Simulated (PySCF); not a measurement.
**C₅H₁₇N₃Si (SMILES CC[Si](NC)(NC)NC): density, localisation and related maps**

```xyz
26

Si   -0.0406   -0.0403   -0.0456
C    -0.1900   -0.0296    1.8310
C     0.4978    1.1635    2.4873
H     0.2530   -0.9740    2.1941
H    -1.2553   -0.0744    2.1213
H     0.4417    1.1284    3.5870
H     1.5644    1.2011    2.2115
H     0.0534    2.1162    2.1593
N     1.5544    0.0176   -0.7169
C     2.4893   -1.0775   -0.7522
H     1.9786    0.9335   -0.8083
H     3.2345   -1.0578    0.0671
H     1.9352   -2.0245   -0.6641
H     3.0496   -1.1159   -1.7040
N    -0.7249    1.4384   -0.6518
C    -1.9701    2.0239   -0.2246
H    -0.4863    1.6626   -1.6125
H    -2.8640    1.6329   -0.7510
H    -2.1279    1.8347    0.8489
H    -1.9702    3.1209   -0.3506
N    -0.7128   -1.5595   -0.5428
C    -0.8737   -1.9757   -1.9127
H    -1.2738   -2.0791    0.1217
H    -1.8978   -1.8278   -2.3087
H    -0.1923   -1.3925   -2.5522
H    -0.6134   -3.0393   -2.0614
```

Geometry: PBE0-D3(BJ)/def2-SVP.

Theory: PBE0/pcSseg-1, SCF density, gas phase, non-relativistic (PySCF 2.14.0).

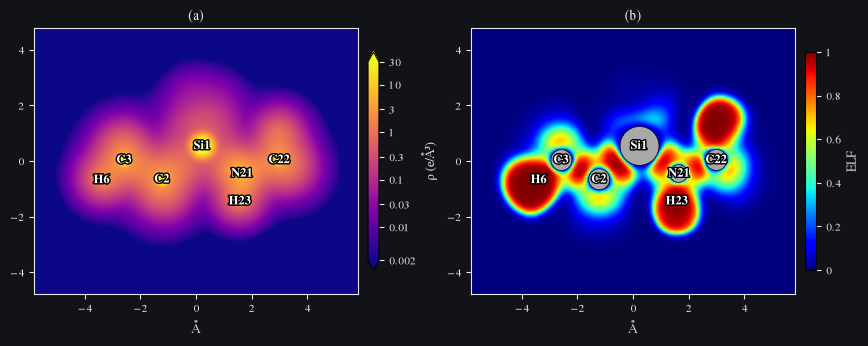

Figure 1. (a) total electron density; (b) ELF on the plane of atoms Si1, C2 and C3. Grey discs cover the atomic cores in the ELF map.

Q: What do the fields say about this system?

A: Atoms in the plane: Si, C, H and N. C–N (1.44 Å): the density is about 1.9 e/Å³ at the midpoint; the ELF peaks at about 0.95 between the atoms: localised, covalent bonding. C–C (1.53 Å): the density is about 1.6 e/Å³ at the midpoint; the ELF peaks at about 0.95 between the atoms, as expected for localised, covalent bonding. Si–N (1.73 Å): ρ is about 1.1 e/Å³ halfway; the ELF peaks at about 0.90 between the atoms; a polar covalent bond. C–Si (1.88 Å): ρ at the midpoint is about 0.97 e/Å³; the ELF peaks at about 0.95 between the atoms (a shared electron pair). N–H (1.01 Å): ρ is about 2.8 e/Å³ halfway; the ELF climbs to about 1 towards the hydrogen, as it does in any bond to H; an ordinary covalent bond to hydrogen.

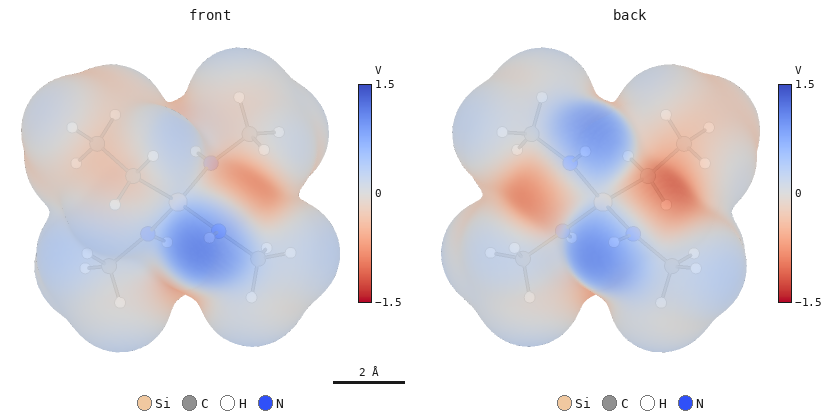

Figure 2. The molecular electrostatic potential painted on the density surface at 0.001 e/bohr³, seen from the front and from behind; the colour scale runs from red (negative) to blue (positive).

Q: Where is the surface potential most negative and most positive?

A: The most negative region (about −1.0 V, or −23 kcal/mol for a unit charge) lies over N15, the most positive (about +1.0 V, or +23 kcal/mol for a unit charge) over H17 and H23. N15 is a likely acceptor of a hydrogen bond.

Q: How polar is the molecule by this calculation?

A: Its dipole moment is 0.64 D.

The PBE0/pcSseg-1 NMR shielding run behind this (26 atoms in its input) took 54 s (wall time) on 2 threads of Intel Xeon Platinum 8259CL, with a peak memory of 2.1 GiB. The host was shared with other jobs, which can slow a run.
